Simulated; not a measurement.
# Cl-CC-Cl chair monolayer: electron bands in an electric field

Cl-CC-Cl chair monolayer, with a = 2.895 Å in the plane. Calculated with the PBE functional (a plane-wave cutoff of 420 eV and 24 × 24 × 1 k-points). The field stands at right angles to the layer. Each panel has its zero at its own valence-band top.

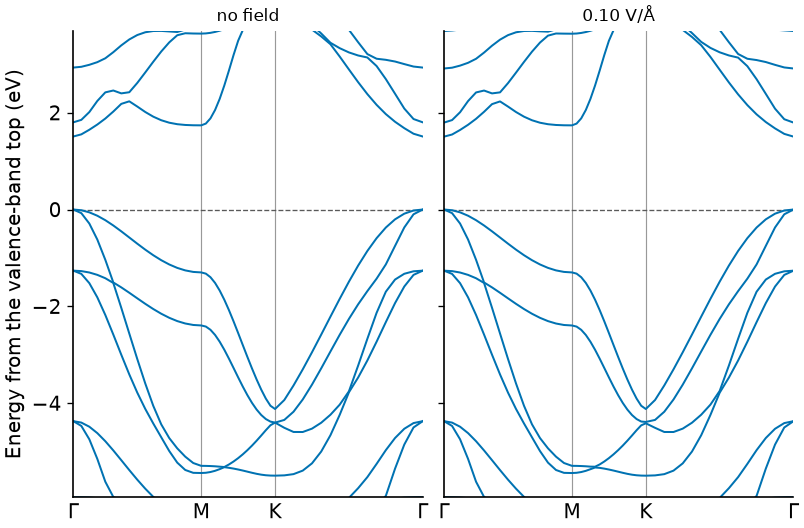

```
   field  gap on the path (eV)  smallest vertical gap (eV)  valence top  conduction bottom
no field                  1.51                        1.51            Γ                  Γ
0.10 V/Å                  1.51                        1.51            Γ                  Γ
```

The gap on this path changes by less than 0.01 eV. PBE as a rule gives too small a gap, so the measured one is probably larger.

Wall times of the underlying runs (PBE-D3(BJ), CCl, 4 atoms, k-mesh 24×24×1, cutoff 420 eV), all on 2 threads of Intel Xeon at 2.70GHz, shared host:

| run | wall time |
| --- | --- |
| SCF, bands and DOS | 15 s |
| SCF and bands | 16 s |
